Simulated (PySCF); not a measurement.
C$_{3}$H$_{3}$FO

```tsv
atom	x (Å)	y (Å)	z (Å)
C	-1.1946	-0.1352	0.3563
C	-0.0212	0.4329	0.1053
F	0.1813	1.7440	0.3462
C	1.1606	-0.2566	-0.4426
O	1.1947	-1.4234	-0.7260
H	-2.0243	0.4198	0.7568
H	-1.3191	-1.1831	0.1517
H	2.0316	0.4110	-0.5723
```

Geometry: GFN2-xTB.

Computed with PySCF, PBE0/pcSseg-1, SCF density, gas phase, non-relativistic.

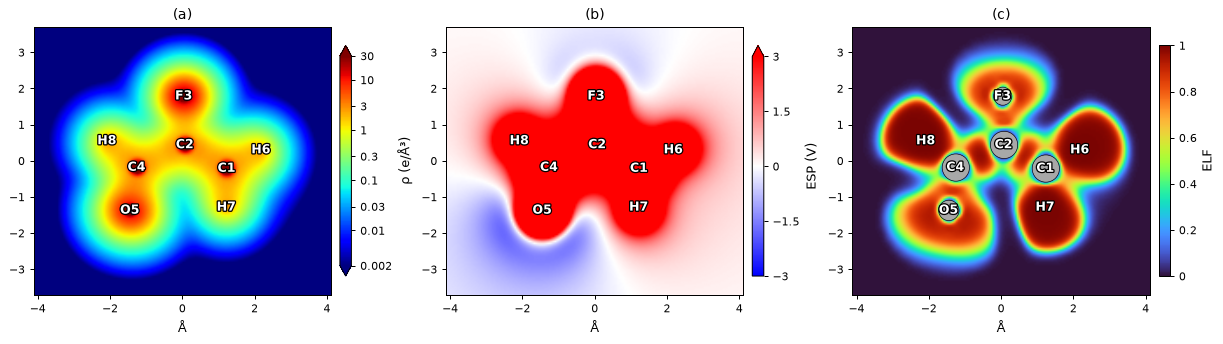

Figure 1. (a) electron density; (b) molecular electrostatic potential; (c) electron localisation function on the molecular plane. Grey discs cover the atomic cores in the ELF map.

Question: Interpret the plot.

Answer:
- Atoms in the plane: C, F, O and H.
- C–O (1.20 Å): ρ is about 3.3 e/Å³ halfway; the ELF peaks at about 0.85 between the atoms; a multiple bond.
- C–C (1.33 Å): ρ at the midpoint is about 2.3 e/Å³; the ELF peaks at about 0.95 between the atoms; a multiple bond.
- C–F (1.35 Å): ρ at the midpoint is about 2.2 e/Å³, with its minimum of 1.8 e/Å³ about 0.5 Å from C; the ELF peaks at about 0.85 between the atoms (a shared but strongly polarised pair).
- C–H (1.07 Å): ρ is about 2.1 e/Å³ halfway; the ELF climbs to about 1 towards the hydrogen, as it does in any bond to H: an ordinary covalent bond to hydrogen.
- C–C (1.47 Å): ρ at the midpoint is about 1.9 e/Å³; the ELF peaks at about 0.95 between the atoms; localised, covalent bonding.
- The ELF also peaks beside O5 and F3, away from the bonds: lone-pair regions.
- In this plane, outside the dense part of the molecule, the potential is most negative (−1.7 V) near O5.

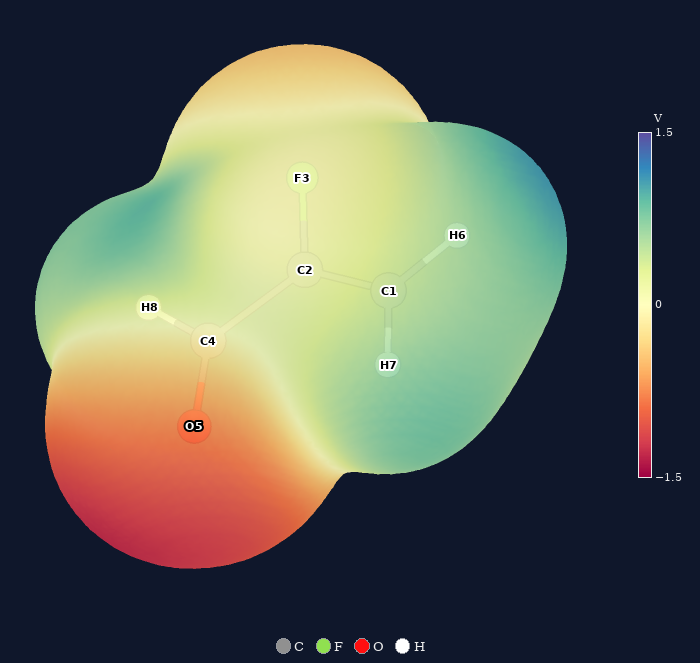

Figure 2. The molecular electrostatic potential painted on the density surface at 0.001 e/bohr³, seen at a tilt; red is negative and blue positive.

Question: Which sites attract a positive test charge, and which a negative one?

Answer: A positive charge is drawn to the negative regions and a negative charge to the positive ones. The most negative region (about −1.3 V) lies over O5, the most positive (about +1.1 V) over H6. O5 is a likely acceptor of a hydrogen bond.

Question: How polar is the molecule by this calculation?

Answer: Its dipole moment is 1.47 D.

The PBE0/pcSseg-1 NMR shielding run behind this (8 atoms in its input) took 13 s (wall time) on one thread of Arm Neoverse N1, with a peak memory of 0.44 GiB. The host was shared with other jobs, which can slow a run.
